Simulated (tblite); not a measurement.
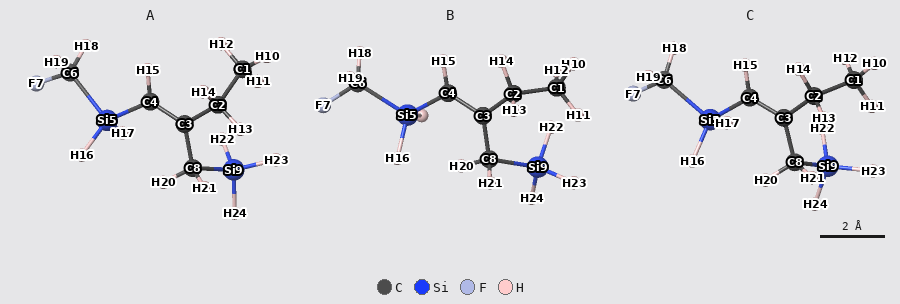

3 geometries from one relaxation of C6H15FSi2, in shuffled order. A ball-and-stick model, seen from a free direction.

Computed with GFN2-xTB geometry optimisation, gas phase in tblite 0.8.0. 

Order the frames from highest to lowest energy.

Answer. B, C, A. They are steps 0, 114, 275, at +0.696 eV, +0.030 eV relative to the last. H12 moves most after the best rigid fit: 1.56 Å. Largest moves by element: H 1.56 Å, F 0.98 Å, C 0.73 Å, Si 0.23 Å. Near-neighbour distances that change, for instance: C8–Si9 1.844 → 1.912 Å, C1–H10 1.140 → 1.088 Å, Si5–C6 1.867 → 1.917 Å, C1–H12 1.130 → 1.087 Å. Among the angles between lasting bonds that change: C2–C3–C8 124.1° → 116.2°, C2–C1–H11 117.7° → 110.4°, H10–C1–H12 102.2° → 108.5°. Among other motions, groups turn about C2–C3 by about 55°, C8–Si9 by about 20°. After 275 geometry steps the energy has fallen by 0.696 eV.

Time and hardware: the GFN2-xTB geometry optimisation behind this (24 atoms in its input) took 5 s of wall time on one thread of Arm Neoverse N1, with a peak memory of 0.19 GiB. The host was shared with other jobs, which can slow a run.
